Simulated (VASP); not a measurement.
## Run report: Cu, workfunction calculation (part 1 of 2)

- system: Cu (slab, 5 atoms in the cell)
- method: Kohn-Sham DFT of a periodic cell, PBE, VASP PAW PBE potentials, recommended, no spin polarisation (VASP 6.6.1)

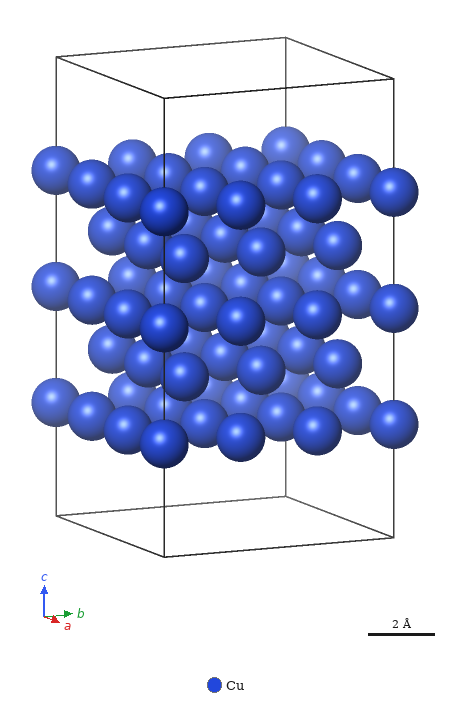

**Figure 1.** The input geometry (spheres-only view of the 3 × 3 repeat of the cell, with the vacuum cut short, seen slightly off an axis).

INCAR
```
SYSTEM = Cu
PREC = Accurate
ENCUT = 520
EDIFF = 1E-6
ISMEAR = 1
SIGMA = 0.2
LREAL = .False.
LASPH = .True.
NELM = 100
ALGO = Normal
ISIF = 2
LWAVE = .False.
LCHARG = .True.
GGA = PE
LVHAR = .True.
LVACPOTAV = .True.
KPAR = 8
```

KPOINTS
```
Automatic mesh
0
Gamma
  18 18 1
  0 0 0
```

POSCAR
```
Cu                                      
1.0
    2.5703331496      0.0000000000      0.0000000000
    0.0000000000      2.5703331496      0.0000000000
    0.0000000000      0.0000000000     22.2700000000
  Cu            
     5
Direct
     1.0000000000000000    0.0000000000000000    0.3390986832977904
     0.5000000000000000    0.5000000000000000    0.4180232584154971
     0.0000000000000000    0.0000000000000000    0.5000000000000000
     0.5000000000000000    0.5000000000000000    0.5819767415845030
     0.0000000000000000    0.0000000000000000    0.6609013167022096
```

Machine: 8 threads of AMD EPYC (Zen 5), 176 GiB of memory available, shared host.

Command:
```bash
cat potpaw_PBE.64/Cu/POTCAR > POTCAR
mpirun -np 8 vasp_std > vasp.out
```

OSZICAR
```
N       E                     dE             d eps       ncg     rms          rms(c)
DAV:   1     0.462849544891E+03    0.46285E+03   -0.24303E+04  3630   0.215E+03
DAV:   2     0.220111149252E+02   -0.44084E+03   -0.43070E+03  3632   0.414E+02
DAV:   3    -0.197395804019E+02   -0.41751E+02   -0.39938E+02  3927   0.184E+02
DAV:   4    -0.213744598753E+02   -0.16349E+01   -0.15818E+01  4196   0.424E+01
DAV:   5    -0.214236233507E+02   -0.49163E-01   -0.49080E-01  4318   0.586E+00    0.161E+01
DAV:   6    -0.192857850742E+02    0.21378E+01   -0.49247E+01  4155   0.127E+02    0.862E+00
DAV:   7    -0.174536560763E+02    0.18321E+01   -0.92217E+00  4516   0.697E+01    0.205E+00
DAV:   8    -0.174838462484E+02   -0.30190E-01   -0.15319E+00  4321   0.393E+01    0.111E+00
DAV:   9    -0.174853860556E+02   -0.15398E-02   -0.37324E-01  4312   0.106E+01    0.133E+00
DAV:  10    -0.174625093190E+02    0.22877E-01   -0.25220E-01  4333   0.839E+00    0.629E-01
DAV:  11    -0.174550572853E+02    0.74520E-02   -0.23895E-02  4544   0.278E+00    0.276E-01
DAV:  12    -0.174542591593E+02    0.79813E-03   -0.28302E-03  4428   0.141E+00    0.199E-01
DAV:  13    -0.174536455401E+02    0.61362E-03   -0.14625E-03  4124   0.103E+00    0.118E-01
DAV:  14    -0.174533156116E+02    0.32993E-03   -0.40825E-03  4333   0.957E-01    0.755E-02
DAV:  15    -0.174532833481E+02    0.32264E-04   -0.85916E-04  4057   0.653E-01    0.238E-02
DAV:  16    -0.174533523562E+02   -0.69008E-04   -0.11973E-04  3863   0.299E-01    0.161E-02
DAV:  17    -0.174533685364E+02   -0.16180E-04   -0.20936E-05  4452   0.109E-01    0.401E-03
DAV:  18    -0.174533989316E+02   -0.30395E-04   -0.22104E-05  3858   0.771E-02    0.915E-03
DAV:  19    -0.174534088033E+02   -0.98717E-05   -0.11366E-05  4015   0.678E-02    0.175E-03
DAV:  20    -0.174534306463E+02   -0.21843E-04   -0.37805E-06  3097   0.526E-02    0.336E-03
DAV:  21    -0.174534351964E+02   -0.45502E-05   -0.84498E-07  2545   0.293E-02    0.147E-03
DAV:  22    -0.174534423376E+02   -0.71411E-05   -0.13130E-06  2448   0.233E-02    0.211E-03
DAV:  23    -0.174534430188E+02   -0.68123E-06   -0.43437E-07  2333   0.152E-02
   1 F= -.17453443E+02 E0= -.17452501E+02  d E =-.282740E-02
```

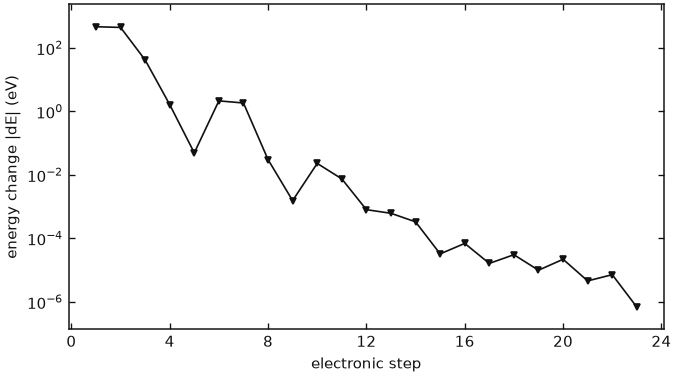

**Figure 2.** Convergence of the self-consistent field: energy change |dE| against the electronic step. It takes 23 electronic steps. The density is held fixed in the first few steps, and dE rises again when its update begins.

Parts of OUTCAR
```
SYSTEM = Cu
   PREC = Accurate
   ENCUT = 520
   EDIFF = 1E-6
   ISMEAR = 1
   LREAL = .False.
   LASPH = .True.
   NELM = 100
   ISIF = 2
   GGA = PE

 ion  position               nearest neighbor table
   1  0.000  0.000  0.339-   2 2.53   2 2.53   2 2.53   2 2.53
   2  0.500  0.500  0.418-   1 2.53   1 2.53   1 2.53   1 2.53   3 2.58   3 2.58   3 2.58   3 2.58

   3  0.000  0.000  0.500-   2 2.58   4 2.58   2 2.58   4 2.58   2 2.58   4 2.58   2 2.58   4 2.58

   4  0.500  0.500  0.582-   5 2.53   5 2.53   5 2.53   5 2.53   3 2.58   3 2.58   3 2.58   3 2.58

   5  0.000  0.000  0.661-   4 2.53   4 2.53   4 2.53   4 2.53

  LATTYP: Found a simple tetragonal cell.
 ALAT       =     2.5703331496
 C/A-ratio  =     8.6642465018

  Lattice vectors:

 A1 = (   2.5703331496,   0.0000000000,   0.0000000000)
 A2 = (   0.0000000000,   2.5703331496,   0.0000000000)
 A3 = (   0.0000000000,   0.0000000000,  22.2700000000)

Analysis of symmetry for initial positions (statically):
=====================================================================
 Subroutine PRICEL returns:
 Original cell was already a primitive cell.

 Routine SETGRP: Setting up the symmetry group for a
 simple tetragonal supercell.

 Subroutine GETGRP returns: Found 16 space group operations
 (whereof 16 operations were pure point group operations)
 out of a pool of 16 trial point group operations.

The static configuration has the point symmetry D_4h.

Analysis of symmetry for dynamics (positions and initial velocities):
=====================================================================
 Subroutine PRICEL returns:
 Original cell was already a primitive cell.

 Routine SETGRP: Setting up the symmetry group for a
 simple tetragonal supercell.

 Subroutine GETGRP returns: Found 16 space group operations
 (whereof 16 operations were pure point group operations)
 out of a pool of 16 trial point group operations.

The dynamic configuration has the point symmetry D_4h.

 Subroutine INISYM returns: Found 16 space group operations
 (whereof 16 operations are pure point group operations),
 and found     1 'primitive' translations

----------------------------------------------------------------------------------------

                                     Primitive cell

  volume of cell :     147.1293

  direct lattice vectors                    reciprocal lattice vectors
     2.570333150  0.000000000  0.000000000     0.389054625  0.000000000  0.000000000
     0.000000000  2.570333150  0.000000000     0.000000000  0.389054625  0.000000000
     0.000000000  0.000000000 22.270000000     0.000000000  0.000000000  0.044903458

  length of vectors
     2.570333150  2.570333150 22.270000000     0.389054625  0.389054625  0.044903458

  position of ions in fractional coordinates (direct lattice)
     0.000000000  0.000000000  0.339098683
     0.500000000  0.500000000  0.418023258
     0.000000000  0.000000000  0.500000000
     0.500000000  0.500000000  0.581976742
     0.000000000  0.000000000  0.660901317

  ion indices of the primitive-cell ions
   primitive index   ion index
                 1           1
                 2           2
                 3           3
                 4           4
                 5           5

----------------------------------------------------------------------------------------

 KPOINTS: Automatic mesh

Automatic generation of k-mesh.
 Grid dimensions read from file:
 generate k-points for:   18   18    1

 Generating k-lattice:

  Cartesian coordinates                     Fractional coordinates (reciprocal lattice)
     0.021614146  0.000000000  0.000000000     0.055555556  0.000000000  0.000000000
     0.000000000  0.021614146  0.000000000     0.000000000  0.055555556  0.000000000
     0.000000000  0.000000000  0.044903458     0.000000000  0.000000000  1.000000000

  Length of vectors
     0.021614146  0.021614146  0.044903458

  Shift w.r.t. Gamma in fractional coordinates (k-lattice)
     0.000000000  0.000000000  0.000000000

 Subroutine IBZKPT returns following result:
 ===========================================

 Found     55 irreducible k-points:

 Following reciprocal coordinates:
            Coordinates               Weight
  0.000000  0.000000  0.000000      1.000000
  0.055556  0.000000  0.000000      4.000000
  0.111111  0.000000  0.000000      4.000000
  0.166667  0.000000  0.000000      4.000000
  0.222222  0.000000  0.000000      4.000000
  0.277778  0.000000  0.000000      4.000000
  0.333333  0.000000  0.000000      4.000000
  0.388889  0.000000  0.000000      4.000000
  0.444444  0.000000  0.000000      4.000000
  0.500000  0.000000  0.000000      2.000000
  0.055556  0.055556  0.000000      4.000000
  0.111111  0.055556  0.000000      8.000000
  0.166667  0.055556  0.000000      8.000000
  0.222222  0.055556  0.000000      8.000000
  0.277778  0.055556  0.000000      8.000000
  0.333333  0.055556  0.000000      8.000000
  0.388889  0.055556  0.000000      8.000000
  0.444444  0.055556  0.000000      8.000000
  0.500000  0.055556  0.000000      4.000000
  0.111111  0.111111  0.000000      4.000000
  0.166667  0.111111  0.000000      8.000000
  0.222222  0.111111  0.000000      8.000000
  0.277778  0.111111  0.000000      8.000000
  0.333333  0.111111  0.000000      8.000000
 [... further k-points ...]
   k-points           NKPTS =     55   k-points in BZ     NKDIM =     55   number of bands    NBANDS=     33
   number of dos      NEDOS =    301   number of ions     NIONS =      5
   total plane-waves  NPLWV =  67200
   dimension x,y,z NGX =    20 NGY =   20 NGZ =  168
   dimension x,y,z NGXF=    40 NGYF=   40 NGZF=  336
   ions per type =               5
   NGX,Y,Z   is equivalent  to a cutoff of  12.94, 12.94, 12.54 a.u.
   NGXF,Y,Z  is equivalent  to a cutoff of  25.87, 25.87, 25.08 a.u.
 SYSTEM =  Cu
   PREC   = accura    normal or accurate (medium, high low for compatibility)
   ISTART =      0    job   : 0-new  1-cont  2-samecut
   ICHARG =      2    charge: 1-file 2-atom 10-const
   ISPIN  =      1    spin polarized calculation?
   LNONCOLLINEAR =      F non collinear calculations
   LSORBIT =      F    spin-orbit coupling
   LASPH  =      T    aspherical Exc in radial PAW
   ENCUT  =  520.0 eV  38.22 Ry    6.18 a.u.   4.78  4.78 41.41*2*pi/ulx,y,z
   NELM   =    100;   NELMIN=  2; NELMDL= -5     # of ELM steps
   EDIFF  = 0.1E-05   stopping-criterion for ELM
   LREAL  =      F    real-space projection
   EDIFFG = 0.1E-04   stopping-criterion for IOM
   NSW    =      0    number of steps for IOM
   IBRION =     -1    ionic relax: 0-MD 1-quasi-New 2-CG
   NFREE  =      0    steps in history (QN), initial steepest desc. (CG)
   ISIF   =      2    stress and relaxation
   ISYM   =      2    0-nonsym 1-usesym 2-fastsym
   POTIM  = 0.5000    time-step for ionic-motion
   TEBEG  =    0.0;   TEEND  =   0.0 temperature during run
   PSTRESS=    0.0 pullay stress
   NELECT =      55.0000    total number of electrons
   NUPDOWN=      -1.0000    fix difference up-down
   EMIN   =  10.00;   EMAX   =-10.00  energy-range for DOS
   EFERMI =   0.00;   METHOD = LEGACY
   ISMEAR =     1;   SIGMA  =   0.20  broadening in eV -4-tet -1-fermi 0-gaus
   EFERMI_NEDOS =   21; number of points for ismear=-14 and -15
   IALGO  =     38    algorithm
   IMIX   =      4    mixing-type and parameters
     AMIX     =   0.40;   BMIX     =  1.00
     AMIX_MAG =   1.60;   BMIX_MAG =  1.00
  volume/ion in A,a.u.               =      29.43       198.58
  Fermi-wavevector in a.u.,A,eV,Ry     =   1.179314  2.228580 18.922724  1.390781
  Thomas-Fermi vector in A             =   2.315627
   LORBIT       =      0    0 simple, 1 ext, 2 COOP (PROOUT), +10 PAW based schemes
   GGA     = PE    functional components
   LHFCALC =     F    Hartree Fock is set to
   AEXX    =    0.0000 exact exchange contribution
   IVDW    =     0    specifies the selected vdW correction
   LEPSILON=     F    determine dielectric tensor
   LRPA    =     F    only Hartree local field effects (RPA)
 non-spin polarized calculation
 Methfessel and Paxton  Order N= 1 SIGMA  =   0.20
  energy-cutoff  :      520.00
  volume of cell :      147.13
 maximum number of plane-waves:      4012
 NGX is ok and might be reduce to    20
   NGX =  9   NGY =  9   NGZ = 83

 number of electron      54.9999929 magnetization
```

Timing: the VASP run behind this needed 30 s on 8 MPI ranks of AMD EPYC 9R45 (Zen 5). The machine was shared with other jobs, which can slow a run.
